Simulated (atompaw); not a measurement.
## Pseudopotential generation, with input and output: K

System: potassium (K, Z = 19), core [Ne], reference valence 3s2 3p6 3d0 4s0 4p0 (an ion of charge +1), valence charge 9.
Method: PAW (atompaw) potential, PBE, scalar-relativistic, made with atompaw 4.2.0.5.

**Input**
```
K 19
GGA-PBE scalarrelativistic loggrid 1500 logderivrange -5 5 251
4 4 3 0 0 0
4 0 0
4 1 0
3 2 0
0 0 0
c
c
v
v
c
v
v
v
2
3.00 2.80 2.25 2.55
n
n
y
0.45
n
custom rrkj gramschmidtortho gaussian
3 0 ultrasoft
2.25
3.00
1.80
0.50
3.00
3.00
```

The lines that ask for output files, and the closing END, are left off the end of the input.

Run as:
```bash
atompaw < K.input > K.log
```

**The program's output**
```
 Completed calculations for K (AE)

 Exchange-correlation type: GGA, Perdew-Burke-Ernzerhof

 Radial integration grid is logarithmic
 r0 =   4.2633078E-04 h =   8.1002849E-03   n =      1500 rmax =   8.0000000E+01

 Scalar relativistic calculation

 AEatom converged in  25 iterations
   nz     =  19.00
   delta  =       2.842301060731E-17

 All Electron Orbital energies:
  n  l      occupancy      energy
  1  0      2.0000000E+00 -2.5933481E+02
  2  0      2.0000000E+00 -2.6427908E+01
  3  0      2.0000000E+00 -3.0466922E+00
  4  0      0.0000000E+00 -4.5669461E-01
  2  1      6.0000000E+00 -2.1041453E+01
  3  1      6.0000000E+00 -1.8289468E+00
  4  1      0.0000000E+00 -2.7569723E-01
  3  2      0.0000000E+00 -2.7996659E-01

 Total energy
   Total                    :    -1203.85649756613520

 ---
 Completed calculations for K (SC)

 Exchange-correlation type: GGA, Perdew-Burke-Ernzerhof

 Radial integration grid is logarithmic
 r0 =   4.2633078E-04 h =   8.1002849E-03   n =      1500 rmax =   8.0000000E+01

 Scalar relativistic calculation

 SCatom converged in   1 iterations
   nz     =  19.00
   delta  =       4.194830494312E-20

 Valence Electron Orbital energies:
  n  l      occupancy      energy
   3  0      2.0000000E+00 -3.0466922E+00
   4  0      0.0000000E+00 -4.5669461E-01
   3  1      6.0000000E+00 -1.8289468E+00
   4  1      0.0000000E+00 -2.7569723E-01
   3  2      0.0000000E+00 -2.7996659E-01

 Total energy
   Total                    :    -1203.85649756609155
   Valence                  :     -112.61783715399000

 PAW parameters:
       lmax =            2
         rc =    3.0079984060674043
        irc =         1095
   rc_shape =    2.8192280564201262
    rc_vloc =    2.2653254789617714
    rc_core =    2.5580474503979858
   Vloc: Non norm-conserving form with l= 3;e=   0.0000E+00
   Projector type: RRKJ pseudization + Gram-Schmidt ortho.
   Gaussian compensation charge shape with gausstol =   1.0000E-04

 Number of basis functions     6
 No.   n  nodes  l      Energy         Cp coeff         Occ
  1    3    2    0   -0.3046692E+01  0.1000000E+01  0.2000000E+01
  2    4    3    0   -0.4566946E+00  0.1553570E+01  0.0000000E+00
  3    3    1    1   -0.1828947E+01  0.1000000E+01  0.6000000E+01
  4    4    2    1   -0.2756972E+00  0.8874538E+00  0.0000000E+00
  5    3    0    2   -0.2799666E+00  0.1000000E+01  0.0000000E+00
  6  999    1    2    0.4500000E+00  0.7664372E+00  0.0000000E+00

 Eigenvalues of overlap operator (in the basis of projectors):
    1       -9.89780527E+01
    2        1.77273876E-01
    3        4.45188313E-01
    4        2.51083199E+00
    5        1.15129367E+01
    6        1.47966549E+03

The overlap operator has at least one negative eigenvalue!
It might be not positive definite...
Program is stopping.
This probably means that your projectors are too similar
or that your PAW basis is incomplete.
Advice: try to change your input parameters (f.i. : reference energies).
```

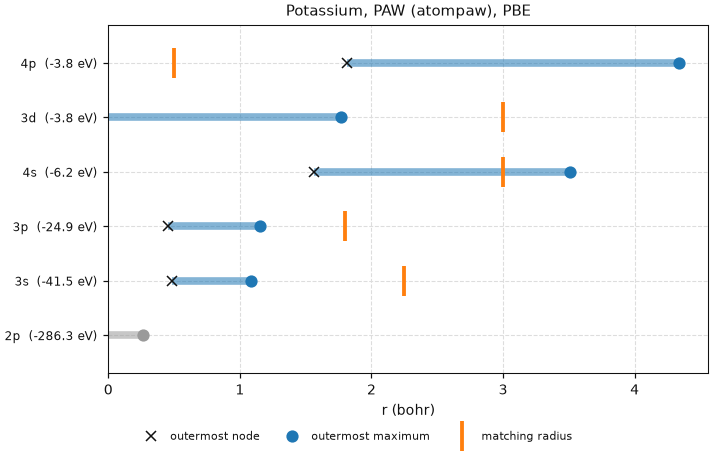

*Outer shells of the all-electron reference atom: each bar runs from the outermost node (or the nucleus) to the outermost maximum of u(r); the tick is the radius chosen for the pseudo-wave. Shells without a tick have no pseudo-wave of their own. Levels, nodes and maxima are from ld1.x, scalar-relativistic.*

- Radii against the shells: 3s: 2.25 bohr, outside the maximum; 3p: 1.80 bohr, outside the maximum; 4s: 3.00 bohr, between node and maximum; 3d: 3.00 bohr, outside the maximum; 4p: 0.50 bohr, inside the outermost node.

**What the run reported**

```
 quantity                      value
  outcome        ended with an error
 hardware  1 CPU thread, shared host
wall time                      3.6 s
```

**Diagnosis**

The generator stopped with the message “atompaw: The overlap operator has at least one negative eigenvalue!”. In words: the overlap operator built from these waves and projectors is not positive definite.
